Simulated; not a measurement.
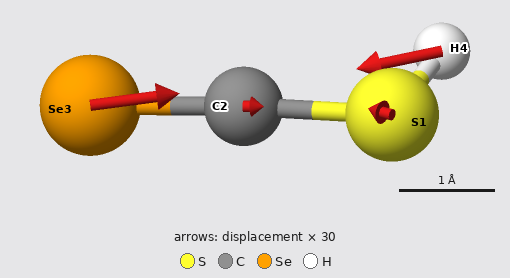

A relaxation of CHSSe (charge +1). The starting structure is drawn; red arrows show the displacements, magnified 30 times. The two geometries are superimposed by the best rigid fit.

A ball-and-stick model, seen from a free direction.

It is one of the separated reactants of a reaction.

The calculation used RKS PBE0-D4/def2-TZVP.

Input
```yaml
crystal:
  periodic: [false, false, false]
  atoms:
    - {symbol: S, position_ang: [-0.698820, 0.653540, -0.794342]}
    - {symbol: C, position_ang: [0.078093, -0.527234, 0.050178]}
    - {symbol: Se, position_ang: [0.790081, -1.821890, 0.806064]}
    - {symbol: H, position_ang: [-0.169355, 1.695583, -0.061899]}
basis:
  gaussian: {orbitals: def2-TZVP}
total_charge: 1
hamiltonian: {xc: pbe0, dispersion: d4}
relax: {f_tol: 0.005, max_steps: 200}
```

Run as
```bash
dft run in.yaml --threads 2 --pin off --events-out ev --progress --plain --max-ram 4352MiB
```

Question: What happened in the run?

Answer: After 5 geometry steps the energy has fallen by 0.025 eV. Largest force component: 0.91 eV/Å at the start, 0.0013 eV/Å at the end. The largest move after the best rigid fit is that of Se3, 0.032 Å. By element the largest moves are Se 0.032 Å, H 0.031 Å, S 0.011 Å, C 0.007 Å. Among the contacts that change: C2–Se3 1.660 → 1.637 Å, S1–H4 1.379 → 1.359 Å, S1–C2 1.647 → 1.629 Å. Cost: 12 s on 2 threads of Intel Xeon 6975P-C (shared host).
